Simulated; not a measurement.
C$_{6}$H$_{18}$N$_{2}$O$_{2}$Zr: single-point calculation

The run: single-point calculation of C$_{6}$H$_{18}$N$_{2}$O$_{2}$Zr. Method and program: RKS PBEsol/def2-TZVPP.

The geometry comes from this level: PBE0-D4/def2-TZVP.

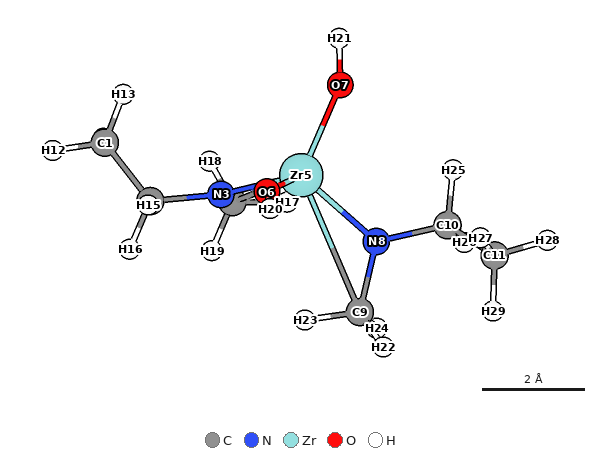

The structure (ball-and-stick view, seen at a tilt; atoms are numbered from 1 in the order of the input). Sticks mark near contacts.

### Input file
```yaml
crystal:
  periodic: [true, true, true]
  atoms:
    - {symbol: C, position_ang: [-3.398535, 1.983941, -1.084780]}
    - {symbol: C, position_ang: [-2.581533, 1.384736, 0.052070]}
    - {symbol: N, position_ang: [-1.519948, 0.498313, -0.373767]}
    - {symbol: C, position_ang: [-1.985449, -0.749966, -0.931632]}
    - {symbol: Zr, position_ang: [0.487932, 0.873934, -0.263189]}
    - {symbol: O, position_ang: [0.659905, 2.405255, 0.927058]}
    - {symbol: O, position_ang: [1.327484, 1.154336, -1.997496]}
    - {symbol: N, position_ang: [1.330481, -0.838059, 0.474643]}
    - {symbol: C, position_ang: [0.726761, -1.505957, 1.604031]}
    - {symbol: C, position_ang: [2.526856, -1.484412, -0.020367]}
    - {symbol: C, position_ang: [3.727281, -1.391341, 0.911992]}
    - {symbol: H, position_ang: [-4.165719, 2.656778, -0.692590]}
    - {symbol: H, position_ang: [-2.755704, 2.554466, -1.760002]}
    - {symbol: H, position_ang: [-3.904750, 1.213496, -1.670499]}
    - {symbol: H, position_ang: [-2.138596, 2.196741, 0.637813]}
    - {symbol: H, position_ang: [-3.259286, 0.844686, 0.733930]}
    - {symbol: H, position_ang: [-1.141617, -1.418064, -1.134086]}
    - {symbol: H, position_ang: [-2.530767, -0.624771, -1.876681]}
    - {symbol: H, position_ang: [-2.653844, -1.276108, -0.232569]}
    - {symbol: H, position_ang: [1.064660, 2.899104, 1.634168]}
    - {symbol: H, position_ang: [1.327588, 1.384745, -2.921950]}
    - {symbol: H, position_ang: [1.352996, -1.482278, 2.505943]}
    - {symbol: H, position_ang: [-0.227274, -1.034830, 1.863227]}
    - {symbol: H, position_ang: [0.514764, -2.562404, 1.377641]}
    - {symbol: H, position_ang: [2.788961, -1.034041, -0.983245]}
    - {symbol: H, position_ang: [2.312812, -2.546937, -0.223261]}
    - {symbol: H, position_ang: [3.983609, -0.346368, 1.104322]}
    - {symbol: H, position_ang: [4.597553, -1.880913, 0.466972]}
    - {symbol: H, position_ang: [3.533397, -1.874103, 1.872335]}
basis:
  gaussian: {orbitals: def2-TZVPP}
hamiltonian: {xc: {name: PBEsol}, pseudopotentials: {relativity: none}}
```

Run as:
```bash
dft run in.yaml --threads 11 --pin off --events-out ev --progress --plain --max-ram 174080MiB --backend cuda --devices 0, --max-vram 75GiB
```

### Log
```
Error: YAML parse error: error: line 2 column 3: crystal: missing field `lattice` (a structure is typed as `lattice` and `atoms`, a molecule's as `atoms` in Å alone, or read from a run's directory, `checkpoint`)
 --> <input>:2:3
  |
1 | crystal:
2 |   periodic: [true, true, true]
  |   ^ crystal: missing field `lattice` (a structure is typed as `lattice` and `atoms`, a molecule's as `atoms` in Å alone, or read from a run's directory, `checkpoint`)
3 |   atoms:
4 |     - {symbol: C, position_ang: [-3.398535, 1.983941, -1.084780]}
  |
```

### Outcome

```json
{"quantity": "outcome", "value": "refused by the program"}
{"quantity": "hardware", "value": "11 CPU threads, shared host"}
```

The input was spoiled on purpose: periodic. The program refused the input: “YAML parse error: error: line 2 column 3: crystal: missing field `lattice` (a structure is typed as `lattice` and `atoms`, a molecule's as `atoms` in Å alone, or read from a run's directory, `checkpoint`) --> <input>:2:3 | 1 | crystal: 2 | periodic: [true, true, true] | ^ crystal: missing field `lattice` (a structure …”

Cost: the run behind this (29 atoms in its input) lasted 0.05 s of wall time on one NVIDIA H100 GPU, with 11 threads of AMD EPYC 7R13. The machine was shared with other jobs. The program was a development build.
